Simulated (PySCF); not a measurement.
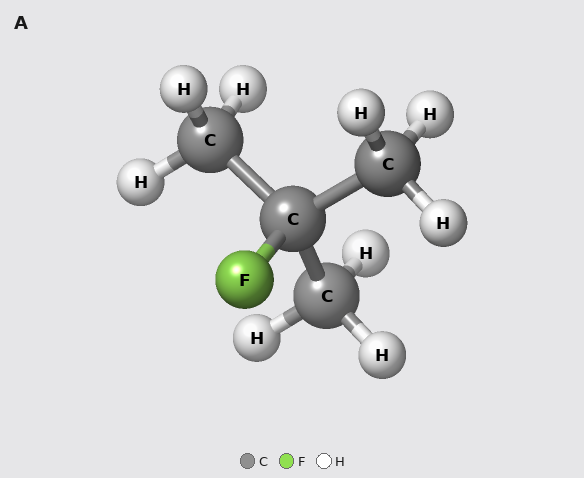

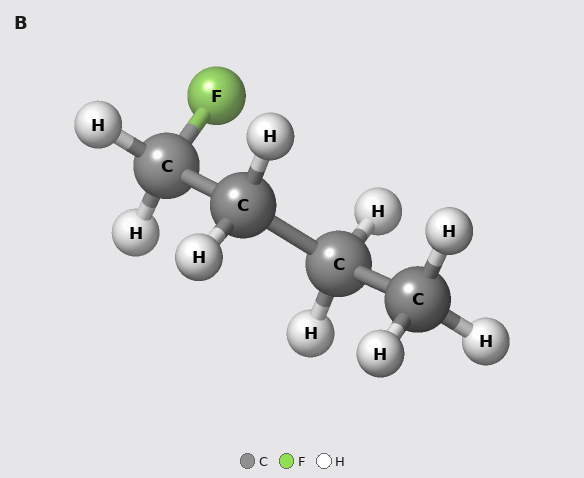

2 stationary structures of one formula. Geometries: PBE0-D3(BJ)/def2-SVP. Electronic energies: PBE0-D3(BJ)/def2-SVP (PySCF 2.14.0), without zero-point energy. No frequency run is at hand to confirm each as a minimum. Each is one conformer, not always the lowest.

Are they conformers, stereoisomers or constitutional isomers?

They are constitutional isomers of C4H9F: A `CC(C)(C)F`, B `CCCCF`.

Rank them by energy, lowest first.

A is lowest; B lies 0.339 eV above it.

Run times: of two timed runs behind this (PBE0-D3(BJ)/def2-SVP geometry optimisation; inputs of 14 atoms), the shorter took 14 s of wall time and the longer 29 s, on one thread (processor not recorded).
